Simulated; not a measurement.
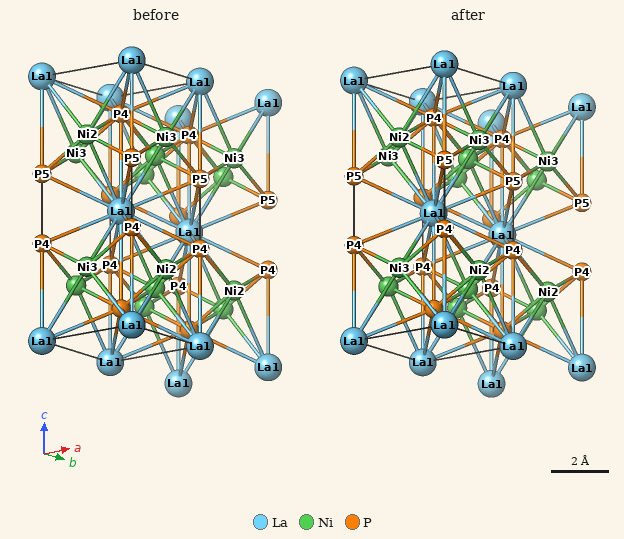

The structure of crystalline LaNi2P2 (built on the ThCr2Si2 type) before (left) and after (right) a relaxation, at one scale.

Style: ball-and-stick. Shown: the conventional cell (2 times the calculation's cell), repeated 1 × 2 × 1 with one cell outlined, from a free direction. Lengths and directions refer to the drawn axes.

Case: volume 15.229 Å^3/atom.

Method: DFT HSE06, scalar-relativistic, plane waves, PAW. (plane-wave cutoff 420 eV; k-point mesh 8 × 8 × 8; occupations gaussian; smearing width 0.05 eV; collinear spin; cell relaxed at fixed volume; force threshold 0.02 eV/Å; at most 40 steps)

Question: Describe what moved and what it gained.

Answer: The run was cut off at its time limit before the relaxation converged, so the last structure is only a point on the way. The energy falls by 2.6 meV per atom in 1 geometry step. Largest force component: 0.088 eV/Å at the start, 0.19 eV/Å at the end. The pressure goes from −0.52 to −0.64 GPa. The largest moves relative to the cell, 0.004 Å, are those of P4 and P5. P5 goes along +c. La and Ni stay in place. The drawn cell changes at constant volume: a = b 3.980 → 4.011 Å (+0.8 %), c 9.613 → 9.465 Å (−1.5 %). Near-neighbour distances that change, for instance: La1–P4 3.538 → 3.479 Å, La1–Ni2 3.120 → 3.102 Å, La1–P4 (another image) 3.087 → 3.101 Å. The space group stays I4/mmm (No. 139). The program noted that the starting moments weren't kept.

Time and hardware: the HSE06 fixed-volume relaxation behind this (5 atoms in its input) was stopped at its time limit after 8.9 min of wall time on 4 threads of Intel Xeon Platinum 8581C (Emerald Rapids), with a peak memory of 6 GiB. Command: `dft run input.yaml --threads 4 --pin off --max-ram 8192MiB --backend cpu --events-out ev --progress --plain --runs-dir out`. The host was shared, and the program was a development build.
